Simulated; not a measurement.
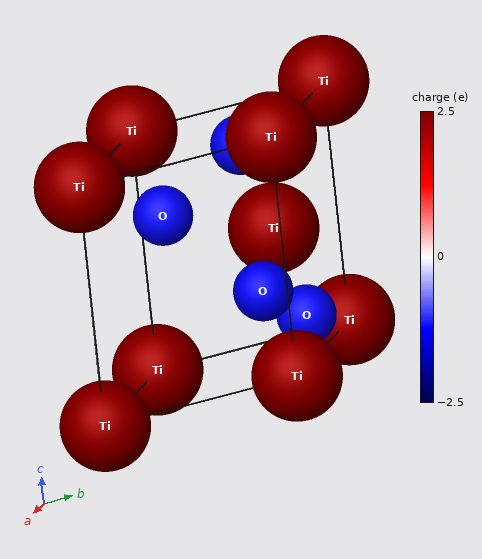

View slightly off an axis, drawn as a spheres-only model. Atoms at the boundary of the cell (the run's own, in a reduced setting) (the box) are drawn once for each face, edge or corner they touch. The atoms of this TiO2 cell are coloured by their Bader charge.

Electronic-structure method: unnamed code, DFT, PAW plane waves, PBE. Parameters: a cutoff energy of 420 eV, k-points about 0.36 Å⁻¹ apart, Fermi-Dirac smearing of 0.1 eV, no spin polarisation. The pressure of the cell is 56 GPa.

Which way does the charge move?

Most positive: Ti; most negative: O. Charges: about Ti +2.3 e; O -1.1 e.

The structure is a known structure type with the cell strained and the atoms shaken on purpose; no relaxation was done. An electronic-structure calculation with the program was run on it.

At this level of theory the cell isn't at rest (compressed, at 56 GPa and forces up to 12.1 eV/Å), so its distances can differ from those at equilibrium, the more so the softer the solid.

The run behind this (6 atoms in its input) took 67 s of wall time on 2 threads (processor not recorded). The program was a development build.
